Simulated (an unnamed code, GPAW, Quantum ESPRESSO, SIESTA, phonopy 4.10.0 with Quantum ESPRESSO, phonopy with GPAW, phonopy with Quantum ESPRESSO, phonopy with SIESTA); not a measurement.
# Li3HSe (Pm-3m): modes at Γ in several programs

Aim: the zone-centre modes of Li3HSe (Pm-3m) from the forces on displaced atoms, in more than one program.

Program: Quantum ESPRESSO 7.5. Level of theory: DFT LDA, scalar-relativistic, plane waves, JTH PAW pseudopotentials (first level). Results are calculated unless marked as measured.

## (1) Set-up

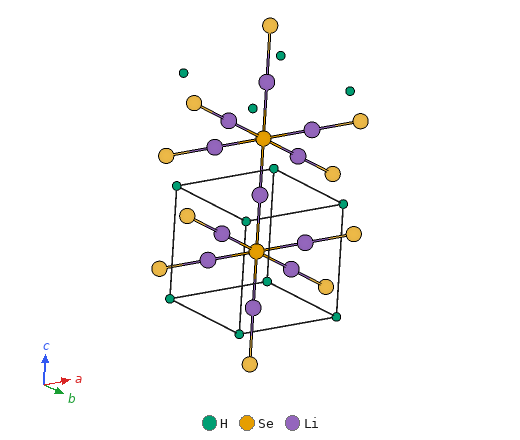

Start, viewed from a free direction; hydrogen teal, selenium orange, lithium purple. 1×1×2 cells are drawn. Some periodic images of atoms are drawn too.

## (2) A first look

A cheap run with smearing and empty bands tells whether the crystal has a gap, which sets the smearing width and the k meshes later on.

This step: DFT LDA, scalar-relativistic, plane waves, PAW; PAW set soft_1 (unnamed code).

File input.yaml:

```yaml
crystal:
  lattice:
    - [5.206, 0.0, 0.0]
    - [0.0, 5.206, 0.0]
    - [0.0, 0.0, 5.206]
  atoms:
    - { symbol: H, position: [0.0, 0.0, 0.0] }
    - { symbol: Se, position: [0.5, 0.5, 0.5] }
    - { symbol: Li, position: [0.5, 0.5, 0.0] }
    - { symbol: Li, position: [0.5, 0.0, 0.5] }
    - { symbol: Li, position: [0.0, 0.5, 0.5] }
kpoints:
  mp_grid: { grid: [4, 4, 4] }
hamiltonian:
  xc: lda
  pseudopotentials: { kind: paw, paw: { folder: soft_1 }, xc_functional: pbe }
scf:
  occupations: { method: gaussian, width: 0.1 }
output:
  forces: true
  stress: true
  eigenvalues: true
```

Command:

```bash
> dft run input.yaml --threads 4 --pin off --max-ram 9216MiB --backend cpu --events-out ev --progress --plain --runs-dir out
```

Numbers of over 12 decimals in the logs are rounded to 6 here.

The log of the run:

```text
Engine: dft, aarch64-unknown-linux-gnu
Pseudopotentials: kind: paw
Pseudopotential: H, paw, valence charge 1, recommended cutoff 420 eV (normal), soft_1/H.paw
Pseudopotential: Se, paw, valence charge 16, recommended cutoff 420 eV (normal), soft_1/Se.paw
Pseudopotential: Li, paw, valence charge 3, recommended cutoff 420 eV (normal), soft_1/Li.paw
Functional definition: SPW92
  exchange = slater_x
  correlation = pw_c
Crystal: 5 atoms, lattice volume = 141.095 Å³
Basis set: ecut = 420 eV, 2777 PW (Γ)
Bands: 18, of which v1, the nominal top of the filled ones, is band 13 counted from 1 (12 counted from 0)
Symmetry: 48 space group operations
Space group: Pm-3m (ITA 221), of the structure as read, at distance tolerance 5.2e-5 Å
k-points: 10 of 64
Non-local potential: H, projectors of the file, l = 0: 2, l = 1: 1
Non-local potential: Se, projectors of the file, l = 0: 2, l = 1: 2, l = 2: 3, l = 3: 1
[...]
--- Forces (eV/Å), atoms counted from 1 ---
  atom   1  H     -0.00000000    -0.00000000     0.00000000
  atom   2  Se    -0.00000000    -0.00000000     0.00000000
  atom   3  Li     0.00000000    -0.00000000    -0.00000000
  atom   4  Li     0.00000000    -0.00000000     0.00000000
  atom   5  Li     0.00000000     0.00000000     0.00000000
  max |Σ_I F_I| component: 1.28e-29 eV/Å
--- Stress (GPa, compression-positive) ---
       -4.186069      -0.000000       0.000000
        0.000000      -4.186069       0.000000
        0.000000       0.000000      -4.186069
  P = ⅓ Tr σ = -4.1861 GPa (-41.861 kbar)
--- Band table (eV; the first three rows and the last of 10) ---
  k-point 0: bands = [... 9 lower, -2.6536, -2.6536, -2.6536, -1.2803, 2.9159, 3.9687, 3.9687, 4.9882, ... 1 higher]
  k-point 1: bands = [... 9 lower, -2.8693, -2.6043, -2.6043, -0.8041, 2.3054, 4.0004, 4.1916, 4.4580, ... 1 higher]
  k-point 2: bands = [... 9 lower, -3.0213, -2.5527, -2.5527, -0.2746, 1.5902, 3.9714, 3.9714, 4.6577, ... 1 higher]
  k-point 9: bands = [... 9 lower, -2.5248, -2.5248, -2.5248, -0.2332, 1.7231, 1.7231, 1.7231, 5.9300, ... 1 higher]
[key lines of the parts left out:]
SCF converged after 8 iterations
Free energy (F): -6005.655712 eV
Fermi energy:    0.675522 eV
```

The job ended after 1 s (4 threads of Arm Neoverse V2, shared host; peak memory 0.35 GiB; 2.1 s of CPU time).

Numbers from this step:

```yaml
pressure: -4.186 GPa
gap_on_the_k_mesh: 1.823 eV
volume_per_atom: 28.22 Å³
```

A gap of 1.8 eV opens on this mesh, so the crystal is taken as an insulator; the start stands at -4.2 GPa.

## (3) Relaxing the cell, Quantum ESPRESSO LDA

A level has its own equilibrium cell, which is sought here; levels that aren't relaxed below take the first one's cell. Plane waves with JTH PAW potentials: the basis doesn't move with the atoms and converges with the cutoff.

This step: DFT LDA, scalar-relativistic, plane waves, JTH PAW pseudopotentials (Quantum ESPRESSO 7.5).

File relax.py:

```python
import os
import numpy as np
from ase.io import read, write
from ase.calculators.espresso import Espresso, EspressoProfile
from ase.constraints import FixSymmetry
from ase.optimize import BFGS
from ase.filters import FrechetCellFilter

def calculator(label):
    return Espresso(profile=EspressoProfile(command='mpirun -n 4 pw.x -nk 4', pseudo_dir=os.path.abspath('pseudo')), directory=label,
                    pseudopotentials={'H': 'H.upf', 'Se': 'Se.upf', 'Li': 'Li.upf'}, kpts=(6, 6, 6),
                    input_data=dict(ecutwfc=68.0, ecutrho=340.0, occupations='smearing', smearing='gaussian', degauss=0.002, conv_thr=1e-10,
                                    mixing_beta=0.7, electron_maxstep=200, tprnfor=True, tstress=True, disk_io='none'))

atoms = read('POSCAR')
atoms.set_constraint(FixSymmetry(atoms, symprec=1e-3))
atoms.calc = calculator('relax')
opt = BFGS(FrechetCellFilter(atoms), trajectory='relax.traj')
if not opt.run(fmax=0.002, steps=80):
    raise RuntimeError('relaxation not converged')
print('cell', atoms.cell.cellpar().round(4), 'volume per atom', round(atoms.get_volume() / len(atoms), 4))
```

File POSCAR:

```
H  Se Li
 1.0000000000000000
     5.2060000000000004    0.0000000000000000    0.0000000000000000
     0.0000000000000000    5.2060000000000004    0.0000000000000000
     0.0000000000000000    0.0000000000000000    5.2060000000000004
 H   Se  Li 
   1   1   3
Direct
  0.0000000000000000  0.0000000000000000  0.0000000000000000
  0.5000000000000000  0.5000000000000000  0.5000000000000000
  0.5000000000000000  0.5000000000000000  0.0000000000000000
  0.5000000000000000  0.0000000000000000  0.5000000000000000
  0.0000000000000000  0.5000000000000000  0.5000000000000000
```

Command:

```bash
> python relax.py
```

The log of the run:

```text
[clock times left out]
Step          Energy          fmax
BFGS:    0    -3110.828441        0.730649
BFGS:    1    -3110.851148        0.720191
BFGS:    2    -3111.217170        0.490865
BFGS:    3    -3111.427336        0.198914
BFGS:    4    -3111.460584        0.041732
BFGS:    5    -3111.461981        0.002631
BFGS:    6    -3111.461986        0.000038
cell [ 4.6876  4.6876  4.6876 90.     90.     90.    ] volume per atom 20.6005
```

Step by step:

| step | energy less that of the first step (eV) | volume (Å³) |
| --- | --- | --- |
| 1 | 0.0000 | 141.10 |
| 2 | -0.0227 | 140.21 |
| 3 | -0.3887 | 124.36 |
| 4 | -0.5989 | 110.30 |
| 5 | -0.6321 | 101.64 |
| 6 | -0.6335 | 103.09 |
| 7 | -0.6335 | 103.00 |

| conventional cell, symmetrised | before | after | change |
| --- | --- | --- | --- |
| a (Å) | 5.206 | 4.688 | -10.0 % |
| b (Å) | 5.206 | 4.688 | -10.0 % |
| c (Å) | 5.206 | 4.688 | -10.0 % |
| volume (Å³/atom) | 28.22 | 20.60 | -27.0 % |

The relaxed structure:

```cif
data_structure
_symmetry_space_group_name_H-M 'P 1'
_symmetry_Int_Tables_number 1
_cell_length_a 4.6876
_cell_length_b 4.6876
_cell_length_c 4.6876
_cell_angle_alpha 90.000
_cell_angle_beta 90.000
_cell_angle_gamma 90.000
_cell_volume 103.00
loop_
_atom_site_label
_atom_site_type_symbol
_atom_site_fract_x
_atom_site_fract_y
_atom_site_fract_z
_atom_site_occupancy
H1 H 0.00000 0.00000 0.00000 1
Se2 Se 0.50000 0.50000 0.50000 1
Li3 Li 0.50000 0.50000 0.00000 1
Li4 Li 0.50000 0.00000 0.50000 1
Li5 Li 0.00000 0.50000 0.50000 1
```

Worked out from the results:

| Item | Value |
| --- | --- |
| volume per atom | 20.60 Å³ |

The cutoff is raised for this step, since the stress converges more slowly than the forces and a low one would shrink the cell.

## (4) Forces on displaced atoms, Quantum ESPRESSO LDA (own cell)

At the zone centre all cells move alike, so single atoms of the unit cell are moved, by 0.01 Å along the few directions that symmetry leaves unlike.

File forces.py:

```python
import os
import numpy as np
from ase.io import read, write
from ase.calculators.espresso import Espresso, EspressoProfile
from glob import glob

def calculator(label):
    return Espresso(profile=EspressoProfile(command='mpirun -n 4 pw.x -nk 4', pseudo_dir=os.path.abspath('pseudo')), directory=label,
                    pseudopotentials={'H': 'H.upf', 'Se': 'Se.upf', 'Li': 'Li.upf'}, kpts=(6, 6, 6),
                    input_data=dict(ecutwfc=50.0, ecutrho=250.0, occupations='smearing', smearing='gaussian', degauss=0.002, conv_thr=1e-10,
                                    mixing_beta=0.7, electron_maxstep=200, tprnfor=True, tstress=False, disk_io='none'))

forces = []
for name in sorted(glob('POSCAR-*')):
    atoms = read(name, format='vasp')
    atoms.calc = calculator(name.replace('POSCAR', 'disp'))
    forces.append(atoms.get_forces())
    print(name, 'energy', round(atoms.get_potential_energy(), 6), 'eV  largest force', round(float(abs(forces[-1]).max()), 5), 'eV/A', flush=True)
np.save('forces.npy', np.array(forces))
```

File POSCAR:

```
H  Se Li
 1.0000000000000000
     4.6875827999999995    0.0000000000000000    0.0000000000000000
     0.0000000000000000    4.6875827999999995    0.0000000000000000
     0.0000000000000000    0.0000000000000000    4.6875827999999995
 H   Se  Li 
   1   1   3
Direct
  0.0000000000000000  0.0000000000000000  0.0000000000000000
  0.5000000000000000  0.5000000000000000  0.5000000000000000
  0.5000000000000000  0.5000000000000000  0.0000000000000000
  0.5000000000000000  0.0000000000000000  0.5000000000000000
  0.0000000000000000  0.5000000000000000  0.5000000000000000
```

File displace.py:

```python
import phonopy
from phonopy.interface.calculator import read_crystal_structure, write_supercells_with_displacements

cell, info = read_crystal_structure('POSCAR', interface_mode='vasp')
ph = phonopy.Phonopy(cell, supercell_matrix=[1, 1, 1], primitive_matrix='P')
ph.generate_displacements(distance=0.01)
write_supercells_with_displacements('vasp', ph.supercell, ph.supercells_with_displacements)
ph.save('phonopy_disp.yaml')
print(len(ph.supercells_with_displacements), 'displaced supercells of', len(ph.supercell), 'atoms')
```

Command:

```bash
> python displace.py
> python forces.py
```

The log of the run:

```text
POSCAR-001 energy -3111.448989 eV  largest force 0.0075 eV/A
POSCAR-002 energy -3111.448605 eV  largest force 0.07369 eV/A
POSCAR-003 energy -3111.448795 eV  largest force 0.05409 eV/A
```

The largest force components lie between 0.0075 and 0.074 eV/Å. The forces are taken at 50 Ry, well under the cutoff of the relaxation, so they carry a larger basis error.

## (5) Force constants by phonopy, Quantum ESPRESSO LDA (own cell)

Forces over shifts give the constants, symmetry fills in the rest, and the drift of the forces is removed so that the acoustic modes vanish at Γ.

File phonons.py:

```python
import numpy as np
import phonopy

ph = phonopy.load('phonopy_disp.yaml', produce_fc=False, is_nac=False)
f = np.load('forces.npy')
ph.forces = f - f.mean(axis=1, keepdims=True)
ph.produce_force_constants()
ph.symmetrize_force_constants()
ph.run_qpoints([[0, 0, 0]])
print('THz', np.round(ph.qpoints.frequencies[0], 3))
ph.set_irreps([0, 0, 0], degeneracy_tolerance=0.05)
ph.show_irreps()
```

Command:

```bash
> python phonons.py
```

The log of the run:

```text
THz [-11.553 -11.553 -11.553  -4.261  -4.261  -4.261  -0.     -0.     -0.
   6.649   6.649   6.649  17.031  17.031  17.031]

-------------------------------
  Irreducible representations
-------------------------------
q-point: [0. 0. 0.]
Point group: m-3m
Point group at q-point: m-3m

Original rotation matrices:

     1         2         3         4         5         6
 --------  --------  --------  --------  --------  --------
  1  0  0  -1  0  0   0 -1  0   0  1  0  -1  0  0   1  0  0
  0  1  0   0 -1  0   1  0  0  -1  0  0   0 -1  0   0  1  0
  0  0  1   0  0 -1   0  0  1   0  0 -1   0  0  1   0  0 -1

     7         8         9        10        11        12
 --------  --------  --------  --------  --------  --------
  0  1  0   0 -1  0   1  0  0  -1  0  0   0 -1  0   0  1  0
 -1  0  0   1  0  0   0 -1  0   0  1  0  -1  0  0   1  0  0
  0  0  1   0  0 -1   0  0 -1   0  0  1   0  0 -1   0  0  1

    13        14        15        16        17        18
 --------  --------  --------  --------  --------  --------
 -1  0  0   1  0  0   0  1  0   0 -1  0   0  0  1   0  0 -1
  0  1  0   0 -1  0   1  0  0  -1  0  0   1  0  0  -1  0  0
  0  0 -1   0  0  1   0  0 -1   0  0  1   0  1  0   0 -1  0

    19        20        21        22        23        24
 --------  --------  --------  --------  --------  --------
  0  0  1   0  0 -1   0  0  1   0  0 -1   0  0  1   0  0 -1
  0 -1  0   0  1  0  -1  0  0   1  0  0   0  1  0   0 -1  0
  1  0  0  -1  0  0   0 -1  0   0  1  0  -1  0  0   1  0  0

    25        26        27        28        29        30
 --------  --------  --------  --------  --------  --------
  0  0 -1   0  0  1   0  0 -1   0  0  1   0  0 -1   0  0  1
  1  0  0  -1  0  0   0 -1  0   0  1  0  -1  0  0   1  0  0
  0 -1  0   0  1  0  -1  0  0   1  0  0   0  1  0   0 -1  0

    31        32        33        34        35        36
 --------  --------  --------  --------  --------  --------
  0  0 -1   0  0  1   0  1  0   0 -1  0   1  0  0  -1  0  0
[...]
37        38        39        40        41        42
 --------  --------  --------  --------  --------  --------
[...]
43        44        45        46        47        48
 --------  --------  --------  --------  --------  --------
[...]
Transformation matrix:

 1.000  0.000  0.000
 0.000  1.000  0.000
 0.000  0.000  1.000

Rotation matrices after transformation matrix:

     E         i        C4        S4       C4^2       sgh
 --------  --------  --------  --------  --------  --------
[...]
C4        S4       C4^2       sgh       C2        sgd
 --------  --------  --------  --------  --------  --------
[...]
C4^2       sgh       C2        sgd       C3        S6
 --------  --------  --------  --------  --------  --------
[...]
C2        sgd       C3        S6        C4        S4
 --------  --------  --------  --------  --------  --------
[...]
C3        S6        C2        sgd       C3        S6
 --------  --------  --------  --------  --------  --------
[...]
C4        S4        C3        S6        C4        S4
 --------  --------  --------  --------  --------  --------
[...]
0  1  0   0 -1  0   0  0  1   0  0 -1   0  0  1   0  0 -1
  1  0  0  -1  0  0   1  0  0  -1  0  0   0 -1  0   0  1  0

    C3        S6        C2        sgd       C3        S6
 --------  --------  --------  --------  --------  --------
  0 -1  0   0  1  0  -1  0  0   1  0  0   0 -1  0   0  1  0
  0  0  1   0  0 -1   0  0  1   0  0 -1   0  0 -1   0  0  1
 -1  0  0   1  0  0   0  1  0   0 -1  0   1  0  0  -1  0  0

    C2        sgd       C3        S6        C4        S4
 --------  --------  --------  --------  --------  --------
 -1  0  0   1  0  0   0  1  0   0 -1  0   1  0  0  -1  0  0
  0  0 -1   0  0  1   0  0 -1   0  0  1   0  0 -1   0  0  1
  0 -1  0   0  1  0  -1  0  0   1  0  0   0  1  0   0 -1  0

Character table:

  1 ( -11.553): T1u
    ( 3,   0.0) ( 3, 180.0) ( 1,   0.0) ( 1, 180.0) ( 1, 180.0) ( 1,   0.0)
    ( 1,   0.0) ( 1, 180.0) ( 1, 180.0) ( 1,   0.0) ( 1, 180.0) ( 1,   0.0)
    ( 1, 180.0) ( 1,   0.0) ( 1, 180.0) ( 1,   0.0) ( 0,   0.0) ( 0,   0.0)
    ( 1, 180.0) ( 1,   0.0) ( 0,   0.0) ( 0,   0.0) ( 1,   0.0) ( 1, 180.0)
    ( 0,   0.0) ( 0,   0.0) ( 1, 180.0) ( 1,   0.0) ( 0,   0.0) ( 0,   0.0)
    ( 1,   0.0) ( 1, 180.0) ( 0,   0.0) ( 0,   0.0) ( 1,   0.0) ( 1, 180.0)
    ( 0,   0.0) ( 0,   0.0) ( 1, 180.0) ( 1,   0.0) ( 0,   0.0) ( 0,   0.0)
    ( 1, 180.0) ( 1,   0.0) ( 0,   0.0) ( 0,   0.0) ( 1,   0.0) ( 1, 180.0)

  4 (  -4.261): T2u
    ( 3,   0.0) ( 3, 180.0) ( 1, 180.0) ( 1,   0.0) ( 1, 180.0) ( 1,   0.0)
    ( 1, 180.0) ( 1,   0.0) ( 1, 180.0) ( 1,   0.0) ( 1,   0.0) ( 1, 180.0)
    ( 1, 180.0) ( 1,   0.0) ( 1,   0.0) ( 1, 180.0) ( 0,   0.0) ( 0,   0.0)
    ( 1,   0.0) ( 1, 180.0) ( 0,   0.0) ( 0,   0.0) ( 1, 180.0) ( 1,   0.0)
    ( 0,   0.0) ( 0,   0.0) ( 1,   0.0) ( 1, 180.0) ( 0,   0.0) ( 0,   0.0)
    ( 1, 180.0) ( 1,   0.0) ( 0,   0.0) ( 0,   0.0) ( 1, 180.0) ( 1,   0.0)
    ( 0,   0.0) ( 0,   0.0) ( 1,   0.0) ( 1, 180.0) ( 0,   0.0) ( 0,   0.0)
    ( 1,   0.0) ( 1, 180.0) ( 0,   0.0) ( 0,   0.0) ( 1, 180.0) ( 1,   0.0)

  7 (  -0.000): T1u
[...]
10 (   6.649): T1u
[...]
13 (  17.031): T1u
    ( 3,   0.0) ( 3, 180.0) ( 1,   0.0) ( 1, 180.0) ( 1, 180.0) ( 1,   0.0)
    ( 1,   0.0) ( 1, 180.0) ( 1, 180.0) ( 1,   0.0) ( 1, 180.0) ( 1,   0.0)
    ( 1, 180.0) ( 1,   0.0) ( 1, 180.0) ( 1,   0.0) ( 0,   0.0) ( 0,   0.0)
    ( 1, 180.0) ( 1,   0.0) ( 0,   0.0) ( 0,   0.0) ( 1,   0.0) ( 1, 180.0)
    ( 0,   0.0) ( 0,   0.0) ( 1, 180.0) ( 1,   0.0) ( 0,   0.0) ( 0,   0.0)
    ( 1,   0.0) ( 1, 180.0) ( 0,   0.0) ( 0,   0.0) ( 1,   0.0) ( 1, 180.0)
    ( 0,   0.0) ( 0,   0.0) ( 1, 180.0) ( 1,   0.0) ( 0,   0.0) ( 0,   0.0)
    ( 1, 180.0) ( 1,   0.0) ( 0,   0.0) ( 0,   0.0) ( 1,   0.0) ( 1, 180.0)
```

Numbers from this step:

```
highest optical zone-centre mode (no LO-TO term) : 568.1 cm⁻¹
lowest optical zone-centre mode                  : -385.4 cm⁻¹
```

No LO-TO term; unit eigenvectors of the mass-weighted matrix. The modes at Γ (shares of kinetic energy by element, %) (negative means imaginary):

| mode | frequency (cm⁻¹) | symmetry | H % | Se % | Li % |
| --- | --- | --- | --- | --- | --- |
| 1 | -385.4 | T1u | 67 | 2 | 31 |
| 2 | -385.4 | T1u | 67 | 2 | 31 |
| 3 | -385.4 | T1u | 67 | 2 | 31 |
| 4 | -142.1 | T2u | 0 | 0 | 100 |
| 5 | -142.1 | T2u | 0 | 0 | 100 |
| 6 | -142.1 | T2u | 0 | 0 | 100 |
| 7 | 0.0 | T1u | 1 | 78 | 21 |
| 8 | 0.0 | T1u | 1 | 78 | 21 |
| 9 | 0.0 | T1u | 1 | 78 | 21 |
| 10 | 221.8 | T1u | 32 | 13 | 55 |
| 11 | 221.8 | T1u | 32 | 13 | 55 |
| 12 | 221.8 | T1u | 32 | 13 | 55 |
| 13 | 568.1 | T1u | 0 | 7 | 93 |
| 14 | 568.1 | T1u | 0 | 7 | 93 |
| 15 | 568.1 | T1u | 0 | 7 | 93 |

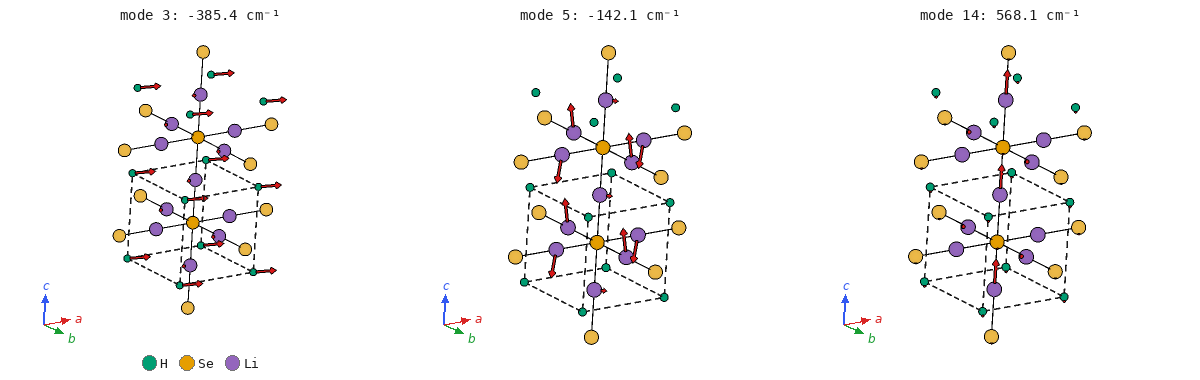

Displacement patterns of modes 3, 5 and 14 at Γ; arrows are exaggerated. 1×1×2 cells are drawn. Some periodic images of atoms are drawn too.

The lowest optical mode at Γ is imaginary, 385i cm⁻¹.

## (6) The level's own cell, GPAW LDA

A level has its own equilibrium cell, which is sought here; levels that aren't relaxed below take the first one's cell. Plane waves don't move with the atoms and converge with the cutoff; the PAW setups add fixed atomic parts.

This step: DFT LDA, scalar-relativistic, plane waves, GPAW PAW setups (GPAW 26.7.0).

File relax.py:

```python
import os
import numpy as np
from ase.io import read, write
from gpaw import GPAW, PW, FermiDirac
from ase.constraints import FixSymmetry
from ase.optimize import BFGS
from ase.filters import FrechetCellFilter

def calculator(label):
    return GPAW(mode=PW(850), xc='LDA', kpts={'size': (6, 6, 6), 'gamma': True}, occupations=FermiDirac(0.01),
                convergence={'forces': 1e-4, 'density': 1e-7}, maxiter=200, txt=label + '.txt')

atoms = read('POSCAR')
atoms.set_constraint(FixSymmetry(atoms, symprec=1e-3))
atoms.calc = calculator('relax')
opt = BFGS(FrechetCellFilter(atoms), trajectory='relax.traj')
if not opt.run(fmax=0.002, steps=80):
    raise RuntimeError('relaxation not converged')
print('cell', atoms.cell.cellpar().round(4), 'volume per atom', round(atoms.get_volume() / len(atoms), 4))
```

POSCAR is that of step 4.

Command:

```bash
> mpirun -n 4 gpaw python relax.py
```

The log of the run:

```text
[clock times left out]
Step          Energy          fmax
BFGS:    0      -16.192085        0.032381
BFGS:    1      -16.192129        0.031494
BFGS:    2      -16.192931        0.000330
cell [ 4.7034  4.7034  4.7034 90.     90.     90.    ] volume per atom 20.8103
cell [ 4.7034  4.7034  4.7034 90.     90.     90.    ] volume per atom 20.8103
cell [ 4.7034  4.7034  4.7034 90.     90.     90.    ] volume per atom 20.8103
cell [ 4.7034  4.7034  4.7034 90.     90.     90.    ] volume per atom 20.8103
```

Hardware: 4 MPI ranks.

The steps of the relaxation:

| step | energy less that of the first step (eV) | volume (Å³) |
| --- | --- | --- |
| 1 | 0.0000 | 103.00 |
| 2 | 0.0000 | 103.03 |
| 3 | -0.0008 | 104.05 |

| conventional cell, symmetrised | before | after | change |
| --- | --- | --- | --- |
| a (Å) | 4.688 | 4.703 | +0.3 % |
| b (Å) | 4.688 | 4.703 | +0.3 % |
| c (Å) | 4.688 | 4.703 | +0.3 % |
| volume (Å³/atom) | 20.60 | 20.81 | +1.0 % |

Final coordinates:

```xyz
5
Lattice="4.7034 0.0000 0.0000 0.0000 4.7034 0.0000 0.0000 0.0000 4.7034" Properties=species:S:1:pos:R:3 pbc="T T T"
H     0.0000    0.0000    0.0000
Se    2.3517    2.3517    2.3517
Li    2.3517    2.3517    0.0000
Li    2.3517    0.0000    2.3517
Li    0.0000    2.3517    2.3517
```

Worked out from the results:

| Quantity | Value |
| --- | --- |
| volume per atom | 20.81 Å³ |

Its volume is 1.0 % above that of the first level. The cutoff is raised for this step, since the stress converges more slowly than the forces and a low one would shrink the cell.

(Part 1 of 3 ends here.)

[Host names and launcher messages were left out of these logs when they were recorded.]

[Logs are printed without paths, hosts, clocks, repeated set-up lines and the standing remarks that a program may print on its own settings, such as how far it seeks lower states.]

[Hosts, paths, dates, database ids (printed as entryN), source tags and the programs' standing remarks are cut or masked in the printed files.]
